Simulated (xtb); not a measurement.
# C$_{6}$H$_{9}$N: geometry relaxation (part 2 of 3)

Continued. System: C$_{6}$H$_{9}$N. Method: GFN2-xTB (xtb 6.7.1 later snapshot). The geometry comes from this level: GFN2-xTB.

Geometry of the input (Å):
```
N  1.1731  -2.6996  0.4381
C  0.8722  -1.6277  0.6989
C  0.4865  -0.2746  1.0174
C  1.0945  0.7077  0.0068
C  0.1945  0.5788  -1.2269
C  -1.1705  0.0798  -0.7117
C  -1.0216  -0.0833  0.8055
H  0.7958  -0.0647  2.0459
H  2.1373  0.4828  -0.2154
H  1.0389  1.7159  0.4203
H  0.1073  1.5299  -1.7505
H  0.6189  -0.1459  -1.9218
H  -1.4136  -0.8800  -1.1673
H  -1.9731  0.7752  -0.9535
H  -1.6043  -0.9190  1.1917
H  -1.3360  0.8247  1.3226
```

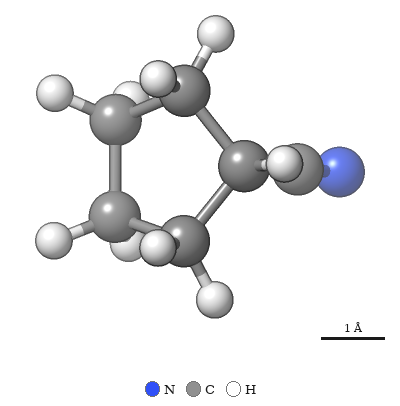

**Figure 1.** The geometry at step 2 of the log (ball-and-stick view, seen on its broad side).

The program's output, continued
```
================
 final structure:
================
$coord
        2.21910610203811       -5.10145206664679        0.82787860045837      n
        1.64793540337224       -3.07646326860490        1.31960930847495      c
        0.91926756736979       -0.51964609576176        1.92184267044442      c
        2.06826573813391        1.33746350283141        0.01307621219205      c
        0.36763280013590        1.09301092067445       -2.31848379844770      c
       -2.21218663721120        0.15095085126938       -1.34497867643149      c
       -1.93081918877803       -0.15692712115986        1.52205689802337      c
        1.50422147150954       -0.12377034698107        3.86539799253885      h
        4.03916700420835        0.91442300916661       -0.40640174262660      h
        1.96135853184040        3.24254291189984        0.79503976265743      h
        0.20350041261183        2.89007424356998       -3.30832009848104      h
        1.16962785944837       -0.27720907834340       -3.63077003842105      h
       -2.67232088743093       -1.66269661406391       -2.20587858118362      h
       -3.72851399780825        1.46567974898372       -1.80178664684572      h
       -3.03280165223345       -1.73541725244472        2.25241380138421      h
       -2.52344052720560        1.55941775835002        2.49930433626256      h
$end

 Bond Distances (Angstroems)
 ---------------------------
N1-C2=1.1434         C2-N1=1.1434         C2-C3=1.4425         C3-C2=1.4425         C3-C4=1.5348         C3-C7=1.5350
C3-H8=1.0943         C4-C3=1.5348         C4-C5=1.5326         C4-H9=1.0896         C4-H10=1.0912        C5-C4=1.5326
C5-C6=1.5420         C5-H11=1.0891        C5-H12=1.0900        C6-C5=1.5420         C6-C7=1.5331         C6-H13=1.0899
C6-H14=1.0892        C7-C3=1.5350         C7-C6=1.5331         C7-H15=1.0896        C7-H16=1.0912        H8-C3=1.0943
H9-C4=1.0896         H10-C4=1.0912        H11-C5=1.0891        H12-C5=1.0900        H13-C6=1.0899        H14-C6=1.0892
H15-C7=1.0896        H16-C7=1.0912
 C  H  Rav=1.0905 sigma=0.0015  Rmin=1.0891  Rmax=1.0943     9
 C  C  Rav=1.5200 sigma=0.0348  Rmin=1.4425  Rmax=1.5420     6
 N  C  Rav=1.1434 sigma=0.0000  Rmin=1.1434  Rmax=1.1434     1

 selected bond angles (degree)
 --------------------
C3-C2-N1=179.58                C4-C3-C2=110.44                C7-C3-C2=110.45                C7-C3-C4=102.62
H8-C3-C2=108.15                H8-C3-C4=112.57                H8-C3-C7=112.55                C5-C4-C3=104.07
H9-C4-C3=112.44                H9-C4-C5=112.38                H10-C4-C3=108.75               H10-C4-C5=110.66
H10-C4-H9=108.46               C6-C5-C4=106.15                H11-C5-C4=111.12               H11-C5-C6=111.86
H12-C5-C4=109.90               H12-C5-C6=110.03               H12-C5-H11=107.79              C7-C6-C5=106.20
H13-C6-C5=110.05               H13-C6-C7=109.98               H14-C6-C5=111.81               H14-C6-C7=111.04
H14-C6-H13=107.77              C6-C7-C3=104.19                H15-C7-C3=112.40               H15-C7-C6=112.37
H16-C7-C3=108.73               H16-C7-C6=110.65               H16-C7-H15=108.43

 selected dihedral angles (degree)
 ---------------------------------
C4-C3-C2-N1=302.44            C7-C3-C2-N1= 55.26            H8-C3-C2-N1=178.84            C5-C4-C3-C2= 78.26
C5-C4-C3-C7=320.51            C5-C4-C3-H8=199.26            H9-C4-C3-C2=316.37            H9-C4-C3-C7=198.62
H9-C4-C3-H8= 77.38            H10-C4-C3-C2=196.24           H10-C4-C3-C7= 78.49           H10-C4-C3-H8=317.24
C6-C5-C4-C3= 24.88            C6-C5-C4-H9=146.80            C6-C5-C4-H10=268.22           H11-C5-C4-C3=146.71
H11-C5-C4-H9=268.63           H11-C5-C4-H10= 30.05          H12-C5-C4-C3=265.92           H12-C5-C4-H9= 27.85
H12-C5-C4-H10=149.27          C7-C6-C5-C4=359.34            C7-C6-C5-H11=237.98           C7-C6-C5-H12=118.20
H13-C6-C5-C4=240.33           H13-C6-C5-H11=118.98          H13-C6-C5-H12=359.20          H14-C6-C5-C4=120.60
H14-C6-C5-H11=359.25          H14-C6-C5-H12=239.47          C6-C7-C3-C2=281.34            C6-C7-C3-C4= 39.09
C6-C7-C3-H8=160.35            H15-C7-C3-C2= 43.26           H15-C7-C3-C4=161.00           H15-C7-C3-H8=282.27
H16-C7-C3-C2=163.32           H16-C7-C3-C4=281.06           H16-C7-C3-H8= 42.33           C3-C7-C6-C5=336.19
C3-C7-C6-H13= 95.24           C3-C7-C6-H14=214.43           H15-C7-C6-C5=214.25           H15-C7-C6-H13=333.30
H15-C7-C6-H14= 92.49          H16-C7-C6-C5= 92.89           H16-C7-C6-H13=211.94          H16-C7-C6-H14=331.13
           -------------------------------------------------
          |                Final Singlepoint                |
           -------------------------------------------------

          ...................................................
          :                      SETUP                      :
          :.................................................:
          :  # basis functions                  37          :
          :  # atomic orbitals                  37          :
          :  # shells                           23          :
          :  # electrons                        38          :
          :  max. iterations                   250          :
          :  Hamiltonian                  GFN2-xTB          :
          :  restarted?                      false          :
          :  GBSA solvation                  false          :
          :  PC potential                    false          :
          :  electronic temp.          300.0000000     K    :
          :  accuracy                    1.0000000          :
          :  -> integral cutoff          0.2500000E+02      :
          :  -> integral neglect         0.1000000E-07      :
          :  -> SCF convergence          0.1000000E-05 Eh   :
          :  -> wf. convergence          0.1000000E-03 e    :
          :  Broyden damping             0.4000000          :
          :  net charge                          0          :
          :  unpaired electrons                  0          :
          ...................................................

 iter      E             dE          RMSdq      gap      omega  full diag
   1    -20.6741910 -0.206742E+02  0.168E-05    5.83       0.0  T
   2    -20.6741910 -0.117240E-12  0.114E-05    5.83    2192.9  T
   3    -20.6741910 -0.678568E-12  0.720E-06    5.83    3470.8  T

   *** convergence criteria satisfied after 3 iterations ***

         #    Occupation            Energy/Eh            Energy/eV
      -------------------------------------------------------------
         1        2.0000           -0.6618081             -18.0087
       ...           ...                  ...                  ...
        13        2.0000           -0.4664682             -12.6932
        14        2.0000           -0.4582151             -12.4687
        15        2.0000           -0.4576144             -12.4523
        16        2.0000           -0.4532548             -12.3337
        17        2.0000           -0.4493339             -12.2270
        18        2.0000           -0.4308390             -11.7237
        19        2.0000           -0.4168770             -11.3438 (HOMO)
        20                         -0.2027916              -5.5182 (LUMO)
        21                         -0.1993857              -5.4256
        22                          0.0489040               1.3307
        23                          0.0541502               1.4735
        24                          0.0681332               1.8540
       ...                                ...                  ...
        37                          1.1484079              31.2498
      -------------------------------------------------------------
                  HL-Gap            0.2140855 Eh            5.8256 eV
             Fermi-level           -0.3098343 Eh           -8.4310 eV

 SCC (total)                   0 d,  0 h,  0 min,  0.004 sec
 SCC setup                      ...        0 min,  0.000 sec (  1.603%)
 Dispersion                     ...        0 min,  0.000 sec (  1.092%)
 classical contributions        ...        0 min,  0.000 sec (  0.328%)
 integral evaluation            ...        0 min,  0.001 sec ( 21.148%)
 iterations                     ...        0 min,  0.001 sec ( 22.444%)
 molecular gradient             ...        0 min,  0.002 sec ( 51.860%)
 printout                       ...        0 min,  0.000 sec (  1.164%)

         :::::::::::::::::::::::::::::::::::::::::::::::::::::
         ::                     SUMMARY                     ::
         :::::::::::::::::::::::::::::::::::::::::::::::::::::
         :: total energy             -20.331652219623 Eh    ::
         :: gradient norm              0.000047527013 Eh/a0 ::
         :: HOMO-LUMO gap              5.825561637709 eV    ::
         ::.................................................::
         :: SCC energy               -20.674163190984 Eh    ::
         :: -> isotropic ES            0.010134041040 Eh    ::
         :: -> anisotropic ES          0.003967241690 Eh    ::
         :: -> anisotropic XC          0.024577785916 Eh    ::
         :: -> dispersion             -0.010794376190 Eh    ::
         :: repulsion energy           0.342510971361 Eh    ::
         :: add. restraining           0.000000000000 Eh    ::
         :: total charge               0.000000000000 e     ::
         :::::::::::::::::::::::::::::::::::::::::::::::::::::

           -------------------------------------------------
          |                Property Printout                |
           -------------------------------------------------

    * Orbital Energies and Occupations

         #    Occupation            Energy/Eh            Energy/eV
      -------------------------------------------------------------
         1        2.0000           -0.6618081             -18.0087
       ...           ...                  ...                  ...
         7        2.0000           -0.5515499             -15.0084
         8        2.0000           -0.5433589             -14.7855
         9        2.0000           -0.5186319             -14.1127
        10        2.0000           -0.5131355             -13.9631
        11        2.0000           -0.4871654             -13.2564
        12        2.0000           -0.4804718             -13.0743
        13        2.0000           -0.4664682             -12.6932
        14        2.0000           -0.4582151             -12.4687
        15        2.0000           -0.4576144             -12.4523
        16        2.0000           -0.4532548             -12.3337
        17        2.0000           -0.4493339             -12.2270
        18        2.0000           -0.4308390             -11.7237
        19        2.0000           -0.4168770             -11.3438 (HOMO)
        20                         -0.2027916              -5.5182 (LUMO)
        21                         -0.1993857              -5.4256
        22                          0.0489040               1.3307
        23                          0.0541502               1.4735
        24                          0.0681332               1.8540
        25                          0.1071551               2.9158
        26                          0.1150650               3.1311
        27                          0.1204432               3.2774
        28                          0.1481444               4.0312
        29                          0.1595542               4.3417
        30                          0.1735973               4.7238
       ...                                ...                  ...
        37                          1.1484079              31.2498
      -------------------------------------------------------------
                  HL-Gap            0.2140855 Eh            5.8256 eV
             Fermi-level           -0.3098343 Eh           -8.4310 eV

     #   Z          covCN         q      C6AA      α(0)
     1   7          0.911    -0.244    26.370     7.427
     2   6          1.907     0.117    28.228     8.580
     3   6          3.877    -0.009    20.684     6.466
     4   6          3.831    -0.049    21.435     6.587
     5   6          3.817    -0.057    21.587     6.613
     6   6          3.817    -0.057    21.589     6.613
     7   6          3.831    -0.049    21.437     6.588
     8   1          0.924     0.053     2.287     2.365
     9   1          0.925     0.037     2.483     2.464
    10   1          0.924     0.038     2.473     2.459
    11   1          0.925     0.035     2.519     2.482
    12   1          0.925     0.038     2.477     2.461
    13   1          0.925     0.038     2.478     2.462
    14   1          0.925     0.035     2.519     2.482
    15   1          0.925     0.038     2.482     2.464
    16   1          0.924     0.038     2.474     2.460

 Mol. C6AA /au·bohr⁶  :       2266.224856
 Mol. C8AA /au·bohr⁸  :      50952.586600
 Mol. α(0) /au        :         70.972818

Wiberg/Mayer (AO) data.
largest (>0.10) Wiberg bond orders for each atom

 ---------------------------------------------------------------------------
     #   Z sym  total        # sym  WBO       # sym  WBO       # sym  WBO
 ---------------------------------------------------------------------------
     1   7      3.006 --     2      2.850
     2   6      3.942 --     1      2.850     3      1.041
     3   6      3.996 --     2      1.041     4      0.967     7      0.967
                             8      0.942
     4   6      3.996 --     5      1.007     9      0.980    10      0.978
                             3      0.967
     5   6      3.997 --     4      1.007     6      1.001    12      0.983
                            11      0.982
     6   6      3.997 --     7      1.006     5      1.001    13      0.983
                            14      0.982
     7   6      3.996 --     6      1.006    15      0.980    16      0.978
                             3      0.967
     8   1      0.997 --     3      0.942
     9   1      0.999 --     4      0.980
    10   1      0.999 --     4      0.978
    11   1      0.999 --     5      0.982
    12   1      0.999 --     5      0.983
    13   1      0.999 --     6      0.983
    14   1      0.999 --     6      0.982
    15   1      0.999 --     7      0.980
    16   1      0.999 --     7      0.978
 ---------------------------------------------------------------------------

Topologies differ in total number of bonds
Writing topology from bond orders to xtbtopo.mol

molecular dipole:
                 x           y           z       tot (Debye)
 q only:       -0.343       0.986       0.068
   full:       -0.445       1.414       0.222       3.808
molecular quadrupole (traceless):
                xx          xy          yy          xz          yz          zz
 q only:        1.895       3.640      -5.600      -0.161       0.820       3.706
  q+dip:        1.991       4.836      -7.069      -0.277       1.930       5.079
   full:        2.946       5.664      -8.977      -0.047       1.082       6.031

           -------------------------------------------------
          |                Geometry Summary                 |
           -------------------------------------------------

      molecular mass/u    :       95.1425854
   center of mass at/Å    :        0.2130728      -0.4405255       0.1279739
  moments of inertia/u·Å² :        0.1159323E+03   0.2241514E+03   0.2419807E+03
rotational constants/cm⁻¹ :        0.1454093E+00   0.7520645E-01   0.6966518E-01

 * 14 selected distances

     #   Z          #   Z                                           value/Å
     1   7          2   6                                         1.1433921
     3   6          4   6                                         1.5348369
     4   6          5   6                                         1.5326130
     3   6          7   6                                         1.5350144 (max)
     6   6          7   6                                         1.5331398
     3   6          8   1                                         1.0942966
     4   6          9   1                                         1.0895626
     4   6         10   1                                         1.0912122
     5   6         11   1                                         1.0891481 (min)
     5   6         12   1                                         1.0900016
     6   6         13   1                                         1.0899239
     6   6         14   1                                         1.0891844
     7   6         15   1                                         1.0895678
     7   6         16   1                                         1.0911902

 * 3 distinct bonds (by element types)

   Z      Z             #   av. dist./Å        max./Å        min./Å
   1 H    6 C           9     1.0904542     1.0942966     1.0891481
   6 C    6 C           4     1.5339010     1.5350144     1.5326130
   6 C    7 N           1     1.1433921     1.1433921     1.1433921

optimized geometry written to: xtbopt.coord

           -------------------------------------------------
          | TOTAL ENERGY              -20.331652219623 Eh   |
          | GRADIENT NORM               0.000047527013 Eh/α |
          | HOMO-LUMO GAP               5.825561637709 eV   |
           -------------------------------------------------

------------------------------------------------------------------------
------------------------------------------------------------------------
 total:
 *  cpu-time:     0 d,  0 h,  0 min,  0.052 sec
 * ratio c/w:     1.000 speedup
 SCF:
 *  cpu-time:     0 d,  0 h,  0 min,  0.007 sec
 * ratio c/w:     1.000 speedup
 ANC optimizer:
 *  cpu-time:     0 d,  0 h,  0 min,  0.037 sec
 * ratio c/w:     1.000 speedup
```

Standard error
```
normal termination of xtb
```

Trajectory as extended XYZ (Å, eV, eV/Å), 6 frames, from step=0 to step=5
```
16
Properties=species:S:1:pos:R:3 step=0 energy=-553.25243
N     1.1731   -2.6996    0.4381
C     0.8722   -1.6277    0.6989
C     0.4865   -0.2746    1.0174
C     1.0945    0.7077    0.0068
C     0.1945    0.5788   -1.2269
C    -1.1705    0.0798   -0.7117
C    -1.0216   -0.0833    0.8055
H     0.7958   -0.0647    2.0459
H     2.1373    0.4828   -0.2154
H     1.0389    1.7159    0.4203
H     0.1073    1.5299   -1.7505
H     0.6189   -0.1459   -1.9218
H    -1.4136   -0.8800   -1.1673
H    -1.9731    0.7752   -0.9535
H    -1.6043   -0.9190    1.1917
H    -1.3360    0.8247    1.3226
16
Properties=species:S:1:pos:R:3 step=1 energy=-553.25243
N     1.1749   -2.6989    0.4374
C     0.8713   -1.6281    0.6991
C     0.4863   -0.2748    1.0170
C     1.0948    0.7076    0.0069
C     0.1945    0.5784   -1.2267
C    -1.1707    0.0797   -0.7117
C    -1.0219   -0.0830    0.8054
H     0.7958   -0.0648    2.0454
H     2.1376    0.4831   -0.2152
H     1.0389    1.7158    0.4205
H     0.1075    1.5296   -1.7501
H     0.6188   -0.1464   -1.9215
H    -1.4141   -0.8801   -1.1673
H    -1.9732    0.7753   -0.9535
H    -1.6049   -0.9185    1.1919
H    -1.3357    0.8251    1.3226
16
Properties=species:S:1:pos:R:3 step=2 energy=-553.25244
N     1.1737   -2.6996    0.4383
C     0.8723   -1.6278    0.6984
C     0.4864   -0.2748    1.0169
C     1.0947    0.7077    0.0069
C     0.1945    0.5785   -1.2268
C    -1.1707    0.0797   -0.7118
C    -1.0218   -0.0831    0.8054
H     0.7960   -0.0650    2.0453
H     2.1376    0.4837   -0.2152
H     1.0385    1.7159    0.4207
H     0.1075    1.5296   -1.7502
H     0.6189   -0.1463   -1.9215
H    -1.4140   -0.8801   -1.1674
H    -1.9732    0.7753   -0.9535
H    -1.6049   -0.9185    1.1919
H    -1.3356    0.8250    1.3226
16
Properties=species:S:1:pos:R:3 step=3 energy=-553.25244
N     1.1741   -2.6997    0.4381
C     0.8721   -1.6280    0.6986
C     0.4865   -0.2750    1.0173
C     1.0943    0.7076    0.0069
C     0.1945    0.5786   -1.2271
C    -1.1705    0.0799   -0.7117
C    -1.0216   -0.0831    0.8054
H     0.7959   -0.0653    2.0458
H     2.1372    0.4835   -0.2152
H     1.0381    1.7158    0.4206
H     0.1075    1.5297   -1.7507
H     0.6189   -0.1463   -1.9216
H    -1.4139   -0.8799   -1.1673
H    -1.9730    0.7755   -0.9536
H    -1.6047   -0.9185    1.1919
H    -1.3354    0.8251    1.3226
```
